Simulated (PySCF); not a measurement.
**Geometry relaxation of SiHOF**

System: SiHOF.
Method: RKS PBE0-D4/def2-TZVP, density fitting (PySCF 2.14.0).

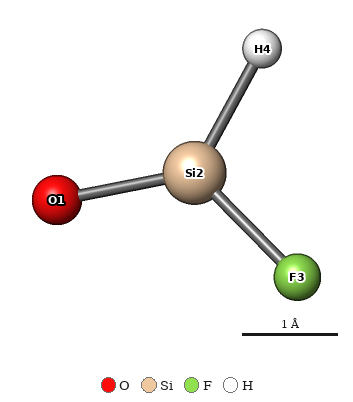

Figure 1. The input geometry (ball-and-stick view, seen at a tilt; atoms are numbered from 1 in the order of the input). Bond lengths as drawn: F–Si 1.62 Å, H–Si 1.49 Å and O–Si 1.54 Å.

**Summary**

```tsv
quantity	value
outcome	converged
total energy	−12653.6547 eV
largest force (length of the vector) at the end	0.007 eV/Å
hardware	2 threads of Arm Neoverse V2, 23 GiB of memory available, shared host
wall time	18 s (CPU time 33 s)
peak memory	1 GiB
```

**The input**
```python
import json, numpy as np
from pyscf import gto, scf, dft, mp, cc
EV, BOHR = 27.211386245988, 0.529177210903
mol = gto.M(atom="""
O -0.154488 -1.595137 0.074487
Si -0.406847 -0.195964 -0.514473
F -1.676674 0.245978 -1.421159
H 0.433676 1.027890 -0.392730
""", basis="def2-tzvp", charge=0, spin=0, max_memory=4335, verbose=0)
def mean_field(mol, dm=None):
    mf = dft.RKS(mol, xc="pbe0").density_fit()
    mf.conv_tol = 1e-9; mf.grids.level = 4
    mf.kernel(dm0=dm)
    if not mf.converged: mf = mf.newton().run(mf.mo_coeff, mf.mo_occ)
    assert mf.converged
    return mf
def d4(mol):
    from pyscf.dispersion.dftd4 import DFTD4Dispersion
    real = gto.M(atom=[(mol.atom_pure_symbol(i), mol.atom_coord(i)) for i in range(4)], unit='B', charge=mol.charge, spin=None, basis='def2-svp', verbose=0)
    r = DFTD4Dispersion(real, xc="pbe0", atm=True).get_dispersion(grad=True); return r["energy"], r["gradient"]
def energy_and_gradient(mol, dm=None):
    mf = mean_field(mol, dm); e, g = d4(mol)
    return mf, (mf.e_tot + e) * EV, (mf.nuc_grad_method().kernel()[:4] + g) * EV / BOHR
out = {}
# rational-function steps on a BFGS-updated Hessian; the first Hessian (eV/A^2) comes from GFN2-xTB
H = np.load("h0.npy"); x = mol.atom_coords(unit="A").ravel(); dm = old = None; trust = 0.2; steps = []
for it in range(90):
    mol.set_geom_(x.reshape(-1, 3), unit="A"); mf, e, g = energy_and_gradient(mol, dm); g = g.ravel(); dm = mf.make_rdm1()
    print(f"relax step {it + 1}: E = {e:.6f} eV, largest force component {abs(g).max():.4f} eV/A", flush=True); steps.append([e, x.reshape(-1, 3).tolist(), (-g).reshape(-1, 3).tolist()])
    if abs(g).max() < 0.008: out['converged'] = True; break
    if old is not None:
        s, z = x - old[0], g - old[1]
        if s @ z > 1e-8: H = H + np.outer(z, z) / (s @ z) - np.outer(H @ s, H @ s) / (s @ H @ s)
        trust = max(0.03, trust / 2) if e > old[2] + 1e-4 else min(0.35, trust * 1.3)
    w, V = np.linalg.eigh(H); w = np.maximum(abs(w), 0.08); f = V.T @ g; M = np.diag(np.append(w, 0.0)); M[-1, :-1] = M[:-1, -1] = f
    dx = V @ (-f / (w - np.linalg.eigvalsh(M)[0])); big = np.linalg.norm(dx.reshape(-1, 3), axis=1).max(); dx *= min(1, trust / big)
    old = (x, g, e); x = x + dx
out.update(energy=e, forces=steps[-1][2], positions=steps[-1][1], steps=steps)
out['s2'] = mf.spin_square()[0]; out['nelec'] = mol.nelec
print(f"Total energy {out['energy']:.6f} eV, <S^2> {out['s2']:.4f}")
json.dump(out, open("out.json", "w"), default=float)
```

Command:
```bash
OMP_NUM_THREADS=2 python run.py
```

**Log**
```
relax step 1: E = -12653.580195 eV, largest force component 1.7603 eV/A
relax step 2: E = -12653.651506 eV, largest force component 0.3774 eV/A
relax step 3: E = -12653.654518 eV, largest force component 0.0995 eV/A
relax step 4: E = -12653.654696 eV, largest force component 0.0055 eV/A
```

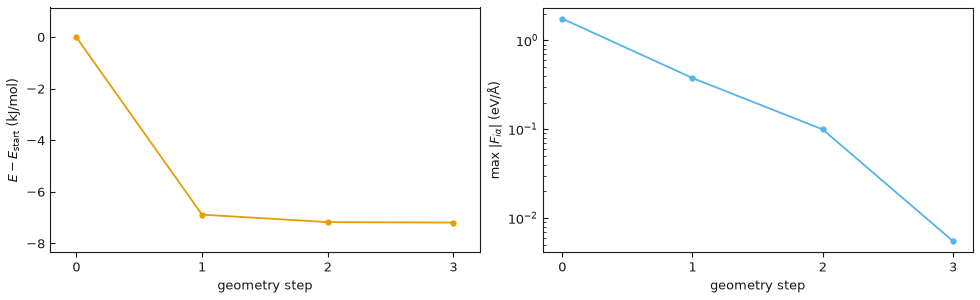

Figure 2. Progress of the relaxation, step by step (the first geometry is step 0 here and step 1 in the log).

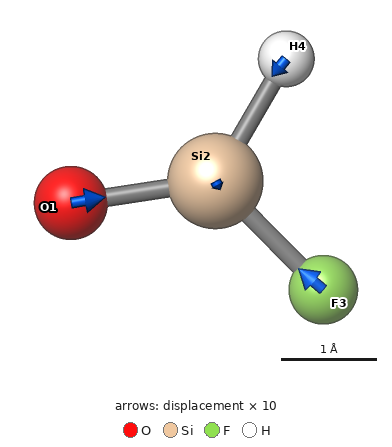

Figure 3. The starting structure with the displacements as blue arrows, magnified 10 times (ball-and-stick view, seen on its broad side). The two geometries are laid on each other by the best rigid fit. O1 moves most after the best rigid fit: 0.038 Å. By element the largest moves are O 0.038 Å, F 0.036 Å, H 0.025 Å, Si 0.011 Å. Among the contacts that change: Si2–F3 1.622 → 1.575 Å, O1–Si2 1.539 → 1.505 Å, Si2–H4 1.490 → 1.471 Å. After 3 geometry steps the energy has fallen by 7.19 kJ/mol. The largest force component goes from 1.8 to 0.0055 eV/Å. (Atoms are counted from 1 in the order of the input.)

```
Total energy -12653.654696 eV, <S^2> 0.0000
```

**Trajectory as extended XYZ (Å, eV, eV/Å), 4 frames, from step=1 to step=4**
```
4
Properties=species:S:1:pos:R:3:forces:R:3 step=1 energy=-12653.58020
O    -0.1545   -1.5951    0.0745   -0.3070   1.7603  -0.7301
Si   -0.4068   -0.1960   -0.5145   -0.6849  -1.0427  -0.1042
F    -1.6767    0.2460   -1.4212    1.1866  -0.4121   0.8520
H     0.4337    1.0279   -0.3927   -0.1965  -0.3028  -0.0189
4
Properties=species:S:1:pos:R:3:forces:R:3 step=2 energy=-12653.65151
O    -0.1649   -1.5566    0.0547    0.0004   0.0629  -0.0189
Si   -0.4203   -0.1902   -0.5250    0.3706  -0.2290   0.2920
F    -1.6474    0.2330   -1.3947   -0.3774   0.1516  -0.2725
H     0.4208    1.0081   -0.3941    0.0043   0.0170  -0.0020
4
Properties=species:S:1:pos:R:3:forces:R:3 step=3 energy=-12653.65452
O    -0.1626   -1.5540    0.0451    0.0078  -0.0446   0.0176
Si   -0.4218   -0.1871   -0.5263   -0.0995   0.0663  -0.0768
F    -1.6676    0.2513   -1.3900    0.0763  -0.0311   0.0551
H     0.4178    1.0127   -0.4025    0.0135   0.0124   0.0035
4
Properties=species:S:1:pos:R:3:forces:R:3 step=4 energy=-12653.65470
O    -0.1693   -1.5470    0.0418   -0.0019   0.0051  -0.0025
Si   -0.4282   -0.1786   -0.5286   -0.0014   0.0023  -0.0020
F    -1.6717    0.2596   -1.3910    0.0055  -0.0006   0.0050
H     0.4144    1.0204   -0.4023   -0.0041  -0.0037  -0.0011
```
